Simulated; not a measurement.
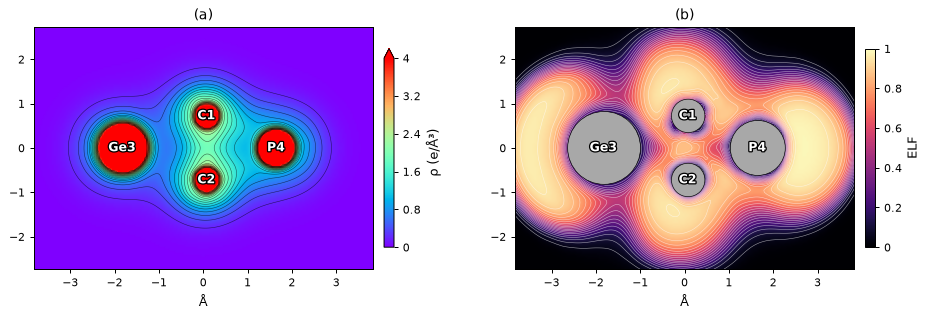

*C₂GeP (SMILES P1=[C]2[Ge+]=[C]12) (charge +1). (a) total electron density; (b) ELF on the molecular plane. Grey discs cover the atomic cores in the ELF map.*

Geometry: B3LYP/6-31G*.

These are results of an electronic-structure code, isolated molecule in a Gaussian basis; Kohn-Sham density functional theory, functional PBE0, not measurements.

### What do the fields say about this system?

- The section cuts through C, Ge and P sites.
- C–C (1.45 Å): the density is about 1.9 e/Å³ at the midpoint; the ELF peaks at about 0.85 between the atoms: localised, covalent bonding.
- C–P (1.73 Å): ρ is about 1.2 e/Å³ halfway; the ELF peaks at about 0.85 between the atoms; a covalent bond.
- C–Ge (2.03 Å): the density is about 0.67 e/Å³ at the midpoint; the ELF peaks at about 0.80 in the valence shell of C, 0.7 Å from its nucleus, and is about 0.45 at the midpoint.
- The ELF also peaks beside P4, away from the bonds: lone-pair regions.

The run behind this (4 atoms in its input) took 9.3 s on one thread of Arm Neoverse V1. Launch command: `dft run input.yaml --threads 1 --pin off --max-ram 2610MiB --events-out events.jsonl --progress --plain --runs-dir runs`. The host was shared with other jobs. The program was a development build.
